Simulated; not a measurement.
## The graphene bilayer (AB) between two gates

Aim: charge, voltage and capacitance of the graphene bilayer (AB) in a field-effect set-up.

Method: plane-wave DFT, PBE-D3(BJ), built-in PAW, in the first sound run; inputs show where later runs differ.

### 1. Set-up

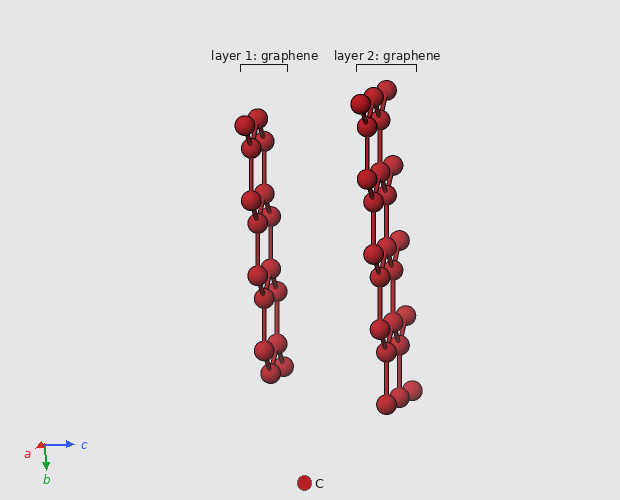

Start, viewed from the side, with the c axis across the page; carbon red. 2×4×1 cells are drawn. Bonds to atoms that aren't drawn are left out. Some periodic images of atoms are drawn too.

The cell holds 4 atoms: 4 C. Cell: a = 2.467 Å, b = 2.467 Å, c = 37.750 Å, α = 90.0°, β = 90.0°, γ = 120.0°. Regions: layer 1: graphene, 2 atoms (2 C); layer 2: graphene, 2 atoms (2 C). Vacuum lies along c.

### 2. Relaxing the slab

The starting cell is a guess, so the in-plane lattice and the atoms are relaxed first, with the slab cut off from its images along the normal.

input.yaml

```yaml
crystal:
  lattice:
    - [2.467, 0.0, 0.0]
    - [-1.2335, 2.1364846711, 0.0]
    - [0.0, 0.0, 37.750000002]
  atoms:
    - { symbol: C, position: [0.6666666667, 0.3333333333, 0.455629139] }
    - { symbol: C, position: [0.3333333333, 0.6666666667, 0.455629139] }
    - { symbol: C, position: [0.0, 0.0, 0.544370861] }
    - { symbol: C, position: [0.6666666667, 0.3333333333, 0.544370861] }
  periodic: [true, true, false]
kpoints:
  mp_grid: { grid: [18, 18, 1] }
hamiltonian:
  xc: pbe
  dispersion: d3bj
scf:
  occupations: { method: fermi_dirac, width: 0.05 }
  convergence: { dr2_threshold: 1.0e-09 }
relax:
  f_tol: 0.004
  max_steps: 90
  cell: {}
output:
  write_potential: true
  write_density: true
  volumetric_format: npy
```

Launch:

```sh
> dft run input.yaml --threads 4 --pin off --max-ram 16384MiB --backend cpu --events-out ev --progress --plain --runs-dir out
```

Numbers of over 12 decimals in the logs are rounded to 6 here.

The log of the run:

```text
Warning: relax.cell: scf.convergence.dr2_threshold = 1e-9 eV is looser than the 2.24438552741e-10 eV advised for a relaxation that steers and ends on the stress (1e-10 eV for each atom of the cell: 4, times the square of relax.cell.stress_2d_tol = 0.05 N/m over 13.4 Å (the atoms' height at the walk's start and 5 Å past either face), 3.745e-2 GPa, over a crystal's default 0.05). What an SCF threshold leaves in a stress goes as its square root, and in the free energy as the threshold itself, and one threshold admits the most on a small cell: [figures from the program's tests cut] Set scf.convergence.dr2_threshold to 2.24438552741e-10 eV or tighter. [rest of the remark cut]
Engine: dft, aarch64-unknown-linux-gnu
Pseudopotentials: kind: paw
Pseudopotential: C, paw, valence charge 4, recommended cutoff 420 eV (normal), C.paw
Functional definition: PBE
  parameter kappa = 0.804
  parameter beta = 0.066725
  exchange = pbe_x(kappa = kappa, mu = beta*pi^2/3)
  correlation = pbe_c(beta = beta)
Crystal: 4 atoms, lattice volume = 198.969 Å³
Basis set: ecut = 420 eV, 3769 PW (Γ), exchange–correlation on 36×36×512 points (8 copies of the dense FFT grid, shifted against one another)
Bands: 12, of which v1, the nominal top of the filled ones, is band 8 counted from 1 (7 counted from 0)
Symmetry: 12 space group operations
Space group: P-3m1 (ITA 164), of the structure as read, at distance tolerance 5.8e-5 Å
k-points: 37 of 324
Non-local potential: C, projectors of the file, l = 0: 2, l = 1: 2, l = 2: 1
PAW form: soft (Blöchl's): semilocal exchange-correlation on the pseudo side does not see the compensation charge
PAW one-centre angular grid: C, 110 points (default); XC on 64 Gauss nodes
Initial density: superposition of atomic densities (neutral atoms: chi_scale 0, normalization atom), corrected by the library's trained network
Initial wavefunctions: pseudopotential atomic-orbital guess
Functional: x = pbe(κ = 0.804, μ = 0.219515), c = pbe(β = 0.066725)
SCF iter   1: F=—  HF=-1004.220841 eV  |F-HF|=—  |Δ(HF+E_count)|=         —  Δρ=1.46e-3  dr2=5.51e-3  ethr=1.77e-3  ⟨swp⟩=11.1  Hψ=4241  notcnv=0
preconditioner: auto → LDOS  [metal: Δε(μ)=0.354 eV  Ē_g=14.887 eV  σ=0.050 eV  W_gap=0.50  n_scr=20 (ndim 8)  ℏωp=10.5 eV  f_vac=0.799  D(μ)=0.12/eV (n_scr^D=4)  β→1.0]
SCF iter   2: F=—  HF=-1004.222153 eV  |F-HF|=—  |Δ(HF+E_count)|=   1.31e-3  Δρ=7.59e-4  dr2=4.59e-3  ethr=3.45e-5  ⟨swp⟩=4.7  Hψ=1619  notcnv=0
SCF iter   3: F=—  HF=-1004.220835 eV  |F-HF|=—  |Δ(HF+E_count)|=   1.32e-3  Δρ=2.56e-4  dr2=4.55e-4  ethr=2.87e-5  ⟨swp⟩=3.6  Hψ=959  notcnv=0
SCF iter   4: F=—  HF=-1004.220758 eV  |F-HF|=—  |Δ(HF+E_count)|=   7.64e-5  Δρ=6.18e-5  dr2=7.03e-6  ethr=2.85e-6  ⟨swp⟩=3.3  Hψ=897  notcnv=0
SCF iter   5: F=—  HF=-1004.220755 eV  |F-HF|=—  |Δ(HF+E_count)|=   3.51e-6  Δρ=8.80e-6  dr2=1.84e-7  ethr=4.39e-8  ⟨swp⟩=3.3  Hψ=1059  notcnv=0
SCF iter   6: F=—  HF=-1004.220780 eV  |F-HF|=—  |Δ(HF+E_count)|=   2.51e-5  Δρ=4.50e-6  dr2=3.74e-8  ethr=1.15e-9  ⟨swp⟩=2.9  Hψ=887  notcnv=0
SCF iter   7: F=-1004.220780 eV  HF=-1004.220780 eV  |F-HF|=9.38e-9  |Δ(HF+E_count)|=   2.62e-9  Δρ=9.49e-7  dr2=7.20e-10  ethr=6.25e-12  ⟨swp⟩=9.4  Hψ=3579  notcnv=0
SCF 1 converged in 7 iterations: F = -1004.220780 eV  dr2 = 7.20e-10
  greatest PAW one-centre occupation: 0.672 electrons in one spin orbital (limit 2), on the C atom at site 3 (counted from 0), in its partial waves of l = 0
relax step   1: F+E_penalty+E_count = -1004.22077983 eV  Δ(F+E_penalty+E_count) = +0.000e0 eV  max|allowed force component| = 1.745e-2 eV/Å  Δτ_max = 0.0000 Å  P = -0.603 N/m  Ω = 198.969 Å³  fix = [c, alpha, beta]  reactions: c -0.000 N/m  (7 SCF iters, accepted)
Crystal: 4 atoms, lattice volume = 198.783 Å³
Initial density: handed on by an earlier stage of this run
Initial wavefunctions: those handed on with the density
iter 1 solved again at ethr=1.81e-3 eV; its pass at ethr=3.10e-3 eV (dr2=2.89e-1 eV) is discarded
SCF iter   1: F=—  HF=-1004.304608 eV  |F-HF|=—  |Δ(HF+E_count)|=         —  Δρ=1.31e-2  dr2=2.88e-1  ethr=1.81e-3  ⟨swp⟩=1.8  Hψ=4113  notcnv=0
preconditioner: auto → LDOS  [metal: Δε(μ)=0.248 eV  Ē_g=14.806 eV  σ=0.050 eV  W_gap=0.49  n_scr=20 (ndim 8)  ℏωp=10.5 eV  f_vac=0.795  D(μ)=0.13/eV (n_scr^D=4)  β→1.0]
SCF iter   2: F=—  HF=-1004.382951 eV  |F-HF|=—  |Δ(HF+E_count)|=   7.83e-2  Δρ=8.40e-3  dr2=5.60e-1  ethr=1.80e-3  ⟨swp⟩=5.8  Hψ=1696  notcnv=0  defer=3
SCF iter   3: F=—  HF=-1004.219794 eV  |F-HF|=—  |Δ(HF+E_count)|=   1.63e-1  Δρ=9.60e-4  dr2=2.72e-3  ethr=1.80e-3  ⟨swp⟩=4.5  Hψ=1223  notcnv=0  defer=3
SCF iter   4: F=—  HF=-1004.219648 eV  |F-HF|=—  |Δ(HF+E_count)|=   1.46e-4  Δρ=2.19e-4  dr2=5.59e-5  ethr=1.70e-5  ⟨swp⟩=3.6  Hψ=1254  notcnv=0  defer=1
SCF iter   5: F=—  HF=-1004.219725 eV  |F-HF|=—  |Δ(HF+E_count)|=   7.72e-5  Δρ=1.14e-4  dr2=2.18e-5  ethr=3.50e-7  ⟨swp⟩=2.9  Hψ=922  notcnv=0
SCF iter   6: F=—  HF=-1004.219721 eV  |F-HF|=—  |Δ(HF+E_count)|=   4.39e-6  Δρ=2.32e-5  dr2=9.64e-7  ethr=1.36e-7  ⟨swp⟩=2.3  Hψ=807  notcnv=0
SCF iter   7: F=—  HF=-1004.219745 eV  |F-HF|=—  |Δ(HF+E_count)|=   2.42e-5  Δρ=2.64e-6  dr2=1.42e-8  ethr=6.02e-9  ⟨swp⟩=3.3  Hψ=884  notcnv=0
SCF iter   8: F=—  HF=-1004.219745 eV  |F-HF|=—  |Δ(HF+E_count)|=   3.30e-8  Δρ=8.54e-7  dr2=1.54e-9  ethr=6.25e-12  ⟨swp⟩=10.7  Hψ=3158  notcnv=0
SCF iter   9: F=-1004.219745 eV  HF=-1004.219745 eV  |F-HF|=6.71e-12  |Δ(HF+E_count)|=   4.68e-9  Δρ=9.45e-8  dr2=1.15e-11  ethr=6.25e-12  ⟨swp⟩=9.5  Hψ=2731  notcnv=0
SCF 2 converged in 9 iterations: F = -1004.219745 eV  dr2 = 1.15e-11
relax step   2: F+E_penalty+E_count = -1004.21974501 eV  Δ(F+E_penalty+E_count) = +1.035e-3 eV  max|allowed force component| = 1.954e-2 eV/Å  Δτ_max = 0.0835 Å  P = -0.145 N/m  Ω = 198.783 Å³  energy of the carried Pulay correction = +1.059e-4 eV  fix = [c, alpha, beta]  (9 SCF iters, rejected (line search))
Crystal: 4 atoms, lattice volume = 198.741 Å³
iter 1 solved again at ethr=6.98e-4 eV; its pass at ethr=3.10e-3 eV (dr2=1.12e-1 eV) is discarded
SCF iter   1: F=—  HF=-1004.254027 eV  |F-HF|=—  |Δ(HF+E_count)|=         —  Δρ=8.17e-3  dr2=1.11e-1  ethr=6.98e-4  ⟨swp⟩=2.0  Hψ=3851  notcnv=0
preconditioner: auto → LDOS  [metal: Δε(μ)=0.319 eV  Ē_g=14.853 eV  σ=0.050 eV  W_gap=0.50  n_scr=20 (ndim 8)  ℏωp=10.5 eV  f_vac=0.803  D(μ)=0.12/eV (n_scr^D=4)  β→1.0]
SCF iter   2: F=—  HF=-1004.283319 eV  |F-HF|=—  |Δ(HF+E_count)|=   2.93e-2  Δρ=5.21e-3  dr2=2.14e-1  ethr=6.94e-4  ⟨swp⟩=4.7  Hψ=1477  notcnv=0
SCF iter   3: F=—  HF=-1004.221490 eV  |F-HF|=—  |Δ(HF+E_count)|=   6.18e-2  Δρ=5.75e-4  dr2=8.58e-4  ethr=6.94e-4  ⟨swp⟩=4.2  Hψ=1122  notcnv=0
SCF iter   4: F=—  HF=-1004.221447 eV  |F-HF|=—  |Δ(HF+E_count)|=   4.28e-5  Δρ=1.24e-4  dr2=1.59e-5  ethr=5.36e-6  ⟨swp⟩=3.7  Hψ=1186  notcnv=0
SCF iter   5: F=—  HF=-1004.221410 eV  |F-HF|=—  |Δ(HF+E_count)|=   3.79e-5  Δρ=1.36e-5  dr2=5.72e-7  ethr=9.92e-8  ⟨swp⟩=3.2  Hψ=966  notcnv=0
SCF iter   6: F=—  HF=-1004.221428 eV  |F-HF|=—  |Δ(HF+E_count)|=   1.89e-5  Δρ=4.06e-6  dr2=5.00e-8  ethr=3.57e-9  ⟨swp⟩=3.0  Hψ=853  notcnv=0
SCF iter   7: F=—  HF=-1004.221428 eV  |F-HF|=—  |Δ(HF+E_count)|=   1.13e-8  Δρ=1.77e-6  dr2=6.92e-9  ethr=3.13e-10  ⟨swp⟩=2.8  Hψ=880  notcnv=0
SCF iter   8: F=-1004.221428 eV  HF=-1004.221428 eV  |F-HF|=2.53e-9  |Δ(HF+E_count)|=   3.35e-9  Δρ=3.26e-7  dr2=2.51e-10  ethr=6.25e-12  ⟨swp⟩=10.1  Hψ=3009  notcnv=0
SCF 3 converged in 8 iterations: F = -1004.221428 eV  dr2 = 2.51e-10
relax step   3: F+E_penalty+E_count = -1004.22142841 eV  Δ(F+E_penalty+E_count) = -6.486e-4 eV  max|allowed force component| = 3.261e-3 eV/Å  Δτ_max = 0.0322 Å  P = -0.081 N/m  Ω = 198.741 Å³  energy of the carried Pulay correction = +1.298e-4 eV  fix = [c, alpha, beta]  reactions: c -0.000 N/m  (8 SCF iters, accepted)
[...]
relax step   4: F+E_penalty+E_count = -1004.22147573 eV  Δ(F+E_penalty+E_count) = -4.731e-5 eV  max|allowed force component| = 5.133e-4 eV/Å  Δτ_max = 0.0058 Å  P = -0.005 N/m  Ω = 198.705 Å³  energy of the carried Pulay correction = +1.505e-4 eV  fix = [c, alpha, beta]  reactions: c -0.000 N/m  (7 SCF iters, accepted)
Initial wavefunctions: pseudopotential atomic-orbital guess (no wavefunctions were taken with the density)
iter 1 solved again at ethr=3.32e-7 eV; its pass at ethr=3.10e-3 eV (dr2=5.32e-5 eV) is discarded
SCF iter   1: F=—  HF=-1004.221334 eV  |F-HF|=—  |Δ(HF+E_count)|=         —  Δρ=4.00e-6  dr2=4.20e-9  ethr=3.32e-7  ⟨swp⟩=5.6  Hψ=6239  notcnv=0
eigensolver tolerance schedule: the retry pair's looser diagonalisation over-reported the residual by 12642.98 of it (diagonalisation noise at an unbounded share of the residual, at the tolerance the schedule requests for it); recorded, not acted on — ethr = c·dr2/N_el stays at c = 1.0e-1
preconditioner: auto → LDOS  [metal: Δε(μ)=0.319 eV  Ē_g=14.819 eV  σ=0.050 eV  W_gap=0.50  n_scr=20 (ndim 8)  ℏωp=10.5 eV  f_vac=0.802  D(μ)=0.12/eV (n_scr^D=4)  β→1.0]
SCF iter   2: F=—  HF=-1004.221298 eV  |F-HF|=—  |Δ(HF+E_count)|=   3.64e-5  Δρ=6.45e-7  dr2=3.86e-10  ethr=6.25e-12  ⟨swp⟩=15.7  Hψ=5088  notcnv=0
SCF iter   3: F=-1004.221298 eV  HF=-1004.221298 eV  |F-HF|=1.58e-10  |Δ(HF+E_count)|=   1.60e-9  Δρ=3.73e-7  dr2=3.28e-10  ethr=2.42e-12  ⟨swp⟩=7.1  Hψ=2875  notcnv=0
SCF 5 converged in 3 iterations: F = -1004.221298 eV  dr2 = 3.28e-10
relax step   5: F+E_penalty+E_count = -1004.22129779 eV  Δ(F+E_penalty+E_count) = +1.779e-4 eV  max|allowed force component| = 5.070e-4 eV/Å  Δτ_max = 0.0000 Å  P = -0.010 N/m  Ω = 198.705 Å³  fix = [c, alpha, beta]  reactions: c -0.000 N/m  stress off target by 1.04e-2 N/m on what of the cell is left free  SCF on the basis re-selected at this cell (its energy is not comparable with the rows above)  (3 SCF iters)
basis re-selected at this cell: Δ(F+E_penalty+E_count) = +1.779e-4 eV, ΔP = -0.005 N/m vs the last step (what re-selecting the basis moved, of the pressure what is left beyond the Pulay correction that the steps carried, after the strain that the cell walked since its last selection, with what the two solves' SCF thresholds leave and, on support functions, any second-order correction that the steps lacked; it is no m [...]
WARN: The output density's exchange-correlation potential varies sharply where the density is thin. Do not read a vacuum level from v_tot or v_xc, or from such a field of the output density. On a cell that repeats whose density bears no net charge and no dipole along the vacuum's axis use v_es (v_loc + v_h of the components); under efield.dipole_correction with no amplitude use v_es + v_field, which holds any externa [...]
SCF converged after 3 iterations
Free energy (F): -1004.221298 eV
Harris-Foulkes:  -1004.221298 eV  (|F-HF|=1.58e-10)
Internal energy: -1004.220424 eV  (E = F + TS)
E sigma→0 (E₀):  -1004.220861 eV
Entropy (-TS):   -0.000874 eV (-0.218 meV/atom)
Fermi energy:    -4.274900 eV
--- Per-component energies (eV) ---
  E_band       = -214.609956
  E_kinetic    = 363.521980
  E_local      = -33242.422984  (includes V_loc(G=0)·N_el)
  E_nonlocal   = 109.190494
  E_hartree    = 16409.980431
  E_xc         = -191.956581
  E_vxc        = -237.651356  (∫ρ·V_xc dr)
  E_paw        = -397.372364  (= ΣΔE_a)
  E_vpaw       = -27.209775  (= ΣTr[D̂ρ^β])
  E_aug_tail   = 0.000030  (compensation charges beyond the density's cutoff)
  E_ewald      = 15945.312708
  E_disp       = -0.474137  (pairwise vdW)
  E_smearing   = -0.000874  (= −TS)
  E_closure    = -0.000000  (closes the sum)
  Σ components = -1004.221298   (vs F -1004.221298, Δ=0.00e0)
--- Forces (eV/Å), atoms counted from 1 ---
  atom   1  C      0.00000000     0.00000000    -0.00009918
  atom   2  C     -0.00000000    -0.00000000     0.00050703
  atom   3  C     -0.00000000     0.00000000    -0.00050703
  atom   4  C     -0.00000000    -0.00000000     0.00009918
  max |Σ_I F_I| component: 1.48e-16 eV/Å
--- 2D stress c σ (N/m, compression-positive) ---
       -0.010436      -0.000000      -0.000000
       -0.000000      -0.010436      -0.000000
       -0.000000      -0.000000      -0.000000
  P = ½ c Tr σ = -0.0104 N/m
--- Band table (eV; the first three rows and the last of 37) ---
  k-point 0: bands = [... 4 lower, -7.3087, -7.3087, -7.3011, -7.3011, -0.8509, -0.4943, 0.2073, 0.2652]
  k-point 1: bands = [... 4 lower, -7.6086, -7.5975, -7.4666, -7.4565, -0.7527, -0.3948, 0.3086, 0.3667]
  k-point 2: bands = [... 4 lower, -8.4311, -8.4125, -7.8849, -7.8709, -0.4583, -0.0963, 0.6127, 0.6710]
  k-point 36: bands = [... 4 lower, -14.8329, -14.8329, -4.5772, -4.2750, -4.2750, -3.9561, 6.3055, 6.3055]
  the weakly bound empty levels are not read free of the cell's end (no_gap_told)
--- Relaxed structure (4 steps of the walk, 3 accepted, 1 SCFs on fresh bases) ---
  F+E_penalty+E_count = -1004.22129779 eV   max|allowed force component| = 5.070e-4 eV/Å   (the final SCF, on the basis selected at the relaxed cell)
  cell:  # Å, volume = 198.7051 Å³
    - [2.465362, 0.0, 0]
    - [-1.232681, 2.135066, 0]
    - [0, 0, 37.750000002]
  atoms:
    - { symbol: C, position: [0.666667, 0.333333, 0.454944] }
    - { symbol: C, position: [0.333333, 0.666667, 0.454931] }
    - { symbol: C, position: [3.1040734209895623e-18, 1.3877787809430056e-17, 0.545069] }
    - { symbol: C, position: [0.666667, 0.333333, 0.545056] }
```

The job ended after 21 s (4 threads of Arm Neoverse N1, shared host; peak memory 0.49 GiB; 76 s of CPU time).

Relaxation path:

| step | energy less that of the first step (eV) | largest force component (eV/Å) | volume (Å³) |
| --- | --- | --- | --- |
| 1 | 0.0000 | 0.0175 | 198.97 |
| 2 | 0.0010 | 0.0195 | 198.78 |
| 3 | -0.0006 | 0.0033 | 198.74 |
| 4 | -0.0007 | 0.0005 | 198.71 |
| 5* | -0.0005 | 0.0005 | 198.71 |

Relaxation steps marked * repeat the geometry before them on a plane-wave basis chosen anew for their cell, so energy and pressure can jump there. Relaxation step 2 was tried and not accepted.

The run keeps the 12 symmetry operations that it works with, so distortions that break them were not tested.

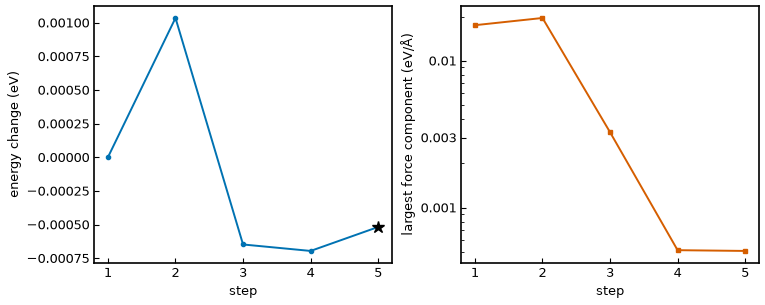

Energy and largest force along the relaxation. Stars mark steps on a basis chosen anew.

| cell as run | before | after | change |
| --- | --- | --- | --- |
| a (Å) | 2.467 | 2.465 | -0.1 % |
| b (Å) | 2.467 | 2.465 | -0.1 % |

The atoms that moved most (Å, along periodic axes as changes of fractional coordinates times the final cell, across vacuum about the mean position):

| atom | dx | dy | dz | length |
| --- | --- | --- | --- | --- |
| C2 | 0.000 | 0.000 | -0.026 | 0.026 |
| C3 | 0.000 | 0.000 | 0.026 | 0.026 |
| C1 | 0.000 | 0.000 | -0.026 | 0.026 |
| C4 | 0.000 | 0.000 | 0.026 | 0.026 |

The relaxed structure:

```cif
data_structure
_symmetry_space_group_name_H-M 'P 1'
_symmetry_Int_Tables_number 1
_cell_length_a 2.4654
_cell_length_b 2.4654
_cell_length_c 37.7500
_cell_angle_alpha 90.000
_cell_angle_beta 90.000
_cell_angle_gamma 120.000
_cell_volume 198.71
loop_
_atom_site_label
_atom_site_type_symbol
_atom_site_fract_x
_atom_site_fract_y
_atom_site_fract_z
_atom_site_occupancy
C1 C 0.66667 0.33333 0.45494 1
C2 C 0.33333 0.66667 0.45493 1
C3 C 0.00000 0.00000 0.54507 1
C4 C 0.66667 0.33333 0.54506 1
```

This step gave:

- energy at zero smearing: -1004.2209 eV

The lattice constant a goes from 2.467 to 2.465 Å.

[end of part 1 of 3]

[Logs are printed without paths, hosts, clocks, repeated set-up lines and the standing remarks that a program may print on its own settings, such as how far it seeks lower states.]

[Hosts, paths, dates, database ids (printed as entryN), source tags and the programs' standing remarks are cut or masked in the printed files.]

[Maps of the electrostatic potential energy from the program leave out the sawtooth potential of an applied field or a dipole correction, so their vacuum need not be flat; planar profiles and work functions include it.]
